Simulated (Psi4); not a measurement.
**BPH6 (SMILES [BH3-][PH3+]) at SVWN5/def2-SVPD**

Aim: the vertical electron affinity of BPH6 at SVWN5/def2-SVPD, from 2 runs. 

The results are computed with Psi4 1.11.

1 further run of the same task is left out (it didn't finish).

### 1 The system as given

BPH6: 8 atoms, total charge 0, spin state singlet. As SMILES, `[BH3-][PH3+]`. Geometry: relaxed at PBE0-D4/def2-TZVP.

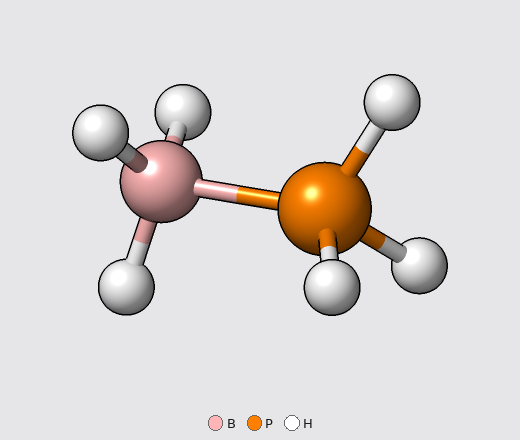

The structure, seen from a chosen angle (boron pink, phosphorus orange, hydrogen white).

### 2 The energy at SVWN5/def2-SVPD

calc.in

```
memory 1600 MB

molecule mol {
  B
  P 1 r2
  H 1 r3 2 a3
  H 1 r4 3 a4 2 d4
  H 1 r5 4 a5 3 d5
  H 2 r6 1 a6 4 d6
  H 2 r7 6 a7 1 d7
  H 2 r8 6 a8 7 d8

  r2 = 1.910234
  r3 = 1.209149
  a3 = 103.78266
  r4 = 1.209077
  a4 = 114.50423
  d4 = 112.45937
  r5 = 1.209159
  a5 = 114.502
  d5 = -135.11661
  r6 = 1.408393
  a6 = 118.03282
  d6 = -179.98103
  r7 = 1.408511
  a7 = 99.69246
  d7 = 129.17104
  r8 = 1.408497
  a8 = 99.69328
  d8 = 101.6758
  symmetry c1
}

set basis def2-SVPD
set reference rks
set puream true
set e_convergence 1e-09
set d_convergence 1e-08
set scf_type pk
set dft_radial_points 99
set dft_spherical_points 590

energy_value, wavefunction = energy('scf', dft_functional={"name": "SVWN5", "x_functionals": {"LDA_X": {}}, "c_functionals": {"LDA_C_VWN": {}}}, return_wfn=True)
oeprop(wavefunction, 'MULLIKEN_CHARGES', 'DIPOLE', 'QUADRUPOLE')
```

Started as:

```console
$ psi4 -n 1 calc.in calc.out
```

calc.out, cut to the lines that bear on the results:

```text
[...]
  Running in c1 symmetry.
[...]
  Nuclear repulsion =   59.544512680838281
[...]
  Multiplicity = 1
[...]
  Nalpha       = 13
  Nbeta        = 13
[...]
    Number of basis functions: 92
[...]
   @RKS iter   1:  -367.74031671865748    2.73570e-02   6.92988e-03 DIIS/ADIIS
[...]
   @RKS iter  10:  -368.04514474266426   -2.64890e-11   6.08554e-09 DIIS
[...]
    Orbital Energies [Eh]
    ---------------------
    Doubly Occupied:
       1A    -76.036431     2A     -6.368172     3A     -6.331331
       4A     -4.585029     5A     -4.585029     6A     -4.581254
       7A     -0.644670     8A     -0.450095     9A     -0.398224
      10A     -0.398206    11A     -0.287791    12A     -0.267533
      13A     -0.267525
[...]
  @RKS Final Energy:  -368.04514474266426
   => Energetics <=
    Nuclear Repulsion Energy =             59.5445126808382810
    One-Electron Energy =                -625.8452700351481326
    Two-Electron Energy =                 226.0779462849966421
    DFT Exchange-Correlation Energy =     -27.8223336733509861
    Empirical Dispersion Energy =           0.0000000000000000
    VV10 Nonlocal Energy =                  0.0000000000000000
    Total Energy =                       -368.0451447426642630
[...]
 Multipole Moments:
 ------------------------------------------------------------------------------------
     Multipole            Electronic (a.u.)      Nuclear  (a.u.)        Total (a.u.)
 ------------------------------------------------------------------------------------
 L = 1.  Multiply by 2.5417464519 to convert [e a0] to [Debye]
 Dipole X            :         -0.0004855            0.0004995            0.0000139
 Dipole Y            :         -0.0005153            0.0005480            0.0000328
 Dipole Z            :          2.0389739           -0.4936840            1.5452899
 Magnitude           :                                                    1.5452899
 L = 2.  Multiply by 1.3450342976 to convert [e a0^2] to [Debye ang]
 Quadrupole XX       :        -33.1517057           15.6627026          -17.4890031
 Quadrupole XY       :          0.0001634           -0.0000387            0.0001247
[...]
  Mulliken Charges: (a.u.)
   Center  Symbol    Alpha    Beta     Spin     Total
       1     B     3.22206  3.22206  0.00000 -1.44412
       2     P     7.72980  7.72980  0.00000 -0.45960
       3     H     0.31810  0.31810  0.00000  0.36380
       4     H     0.31805  0.31805  0.00000  0.36389
       5     H     0.31810  0.31810  0.00000  0.36380
       6     H     0.36464  0.36464  0.00000  0.27073
       7     H     0.36462  0.36462  0.00000  0.27075
       8     H     0.36463  0.36463  0.00000  0.27075
   Total alpha = 13.00000, Total beta = 13.00000, Total charge = -0.00000
[...]
```

Wall time 16 s (1 thread of Intel Xeon Platinum 8259CL at 2.50GHz (Skylake/Cascade Lake), shared host); peak memory 0.65 GiB.

### 3 The doublet anion at the same level

bh6p.inp

```
memory 1600 MB

molecule {
  -1 2
  B     -0.556100     0.227200    -0.914000
  P      0.433900    -0.181600     0.667700
  H     -1.693400     0.343100    -0.520100
  H     -0.367800    -0.730200    -1.628000
  H     -0.055500     1.254200    -1.309900
  H      0.418800     0.755700     1.718800
  H      1.823100    -0.380300     0.547100
  H      0.089200    -1.345200     1.382600
  symmetry c1
}

set {
  basis def2-SVPD
  reference uks
  puream true
  e_convergence 1e-09
  d_convergence 1e-08
  scf_type pk
  dft_radial_points 99
  dft_spherical_points 590
  maxiter 100
}

e_tot, wfn = energy('scf', dft_functional={"name": "SVWN5", "x_functionals": {"LDA_X": {}}, "c_functionals": {"LDA_C_VWN": {}}}, return_wfn=True)
oeprop(wfn, 'QUADRUPOLE', 'MAYER_INDICES', 'MULLIKEN_CHARGES')
```

Started as:

```console
$ psi4 -i bh6p.inp -o bh6p.out -n 1
```

bh6p.out, cut to the lines that bear on the results:

```text
[...]
  Running in c1 symmetry.
[...]
  Nuclear repulsion =   59.544517156228110
[...]
  Multiplicity = 2
[...]
  Nalpha       = 14
  Nbeta        = 13
[...]
    Number of basis functions: 92
[...]
   @UKS iter   1:  -367.40670005247415    3.60974e-01   9.03218e-03 DIIS/ADIIS
[...]
   @UKS iter  13:  -368.00520456330150   -1.84741e-11   4.18771e-09 DIIS
[...]
   @S^2 Observed:                7.504092451E-01
[...]
  @UKS Final Energy:  -368.00520456330150
   => Energetics <=
    Nuclear Repulsion Energy =             59.5445171562281104
    One-Electron Energy =                -630.4268512198261760
    Two-Electron Energy =                 230.8393154499387947
    DFT Exchange-Correlation Energy =     -27.9621859496422509
    Empirical Dispersion Energy =           0.0000000000000000
    VV10 Nonlocal Energy =                  0.0000000000000000
    Total Energy =                       -368.0052045633015041
[...]
 Multipole Moments:
 ------------------------------------------------------------------------------------
     Multipole            Electronic (a.u.)      Nuclear  (a.u.)        Total (a.u.)
 ------------------------------------------------------------------------------------
 L = 1.  Multiply by 2.5417464519 to convert [e a0] to [Debye]
 Dipole X            :          0.9068642           -0.2562415            0.6506227
 Dipole Y            :         -0.3747343            0.1061634           -0.2685709
 Dipole Z            :          1.4480537           -0.4084037            1.0396499
 Magnitude           :                                                    1.2555127
 L = 2.  Multiply by 1.3450342976 to convert [e a0^2] to [Debye ang]
 Quadrupole XX       :        -67.5140723           36.7326748          -30.7813975
 Quadrupole XY       :          8.9522276           -8.7008271            0.2514005
[...]
  Mulliken Charges: (a.u.)
   Center  Symbol    Alpha    Beta     Spin     Total
       1     B     3.39020  3.34346  0.04675 -1.73366
       2     P     8.76325  7.71716  1.04609 -1.48041
       3     H     0.34104  0.29919  0.04185  0.35977
       4     H     0.34098  0.29914  0.04184  0.35989
       5     H     0.34104  0.29919  0.04184  0.35977
       6     H     0.27460  0.34729 -0.07269  0.37810
       7     H     0.27440  0.34728 -0.07288  0.37832
       8     H     0.27449  0.34729 -0.07279  0.37822
   Total alpha = 14.00000, Total beta = 13.00000, Total charge = -1.00000
[...]
```

It took 32 s on 1 thread of Intel Xeon Platinum 8259CL at 2.50GHz (Skylake/Cascade Lake), shared host; peak memory 0.66 GiB.

### 4 Results

At SVWN5/def2-SVPD:

| quantity | value |
| --- | --- |
| singlet BPH6: total energy | -368.04514 Eh |
| singlet BPH6: dipole moment | 3.93 D |
| singlet BPH6: HOMO energy | -7.28 eV |
| singlet BPH6: LUMO energy | -0.71 eV |
| singlet BPH6: HOMO–LUMO gap | 6.57 eV |
| doublet anion: total energy | -368.00520 Eh |
| doublet anion: HOMO energy (highest over α and β) | 2.87 eV |
| doublet anion: LUMO energy (lowest over α and β) | 3.30 eV |
| doublet anion: ⟨S²⟩ | 0.750 |
| vertical electron affinity (to the doublet anion) | -1.087 eV |

What this shows: The anion lies 1.09 eV (105 kJ/mol) above the neutral: the electron isn't bound at this level, and such a value depends on the basis. The HOMO (doublet anion) lies at positive energy, 2.87 eV, as semi-local functionals often give for anions; only total energies tell whether the electron is bound.
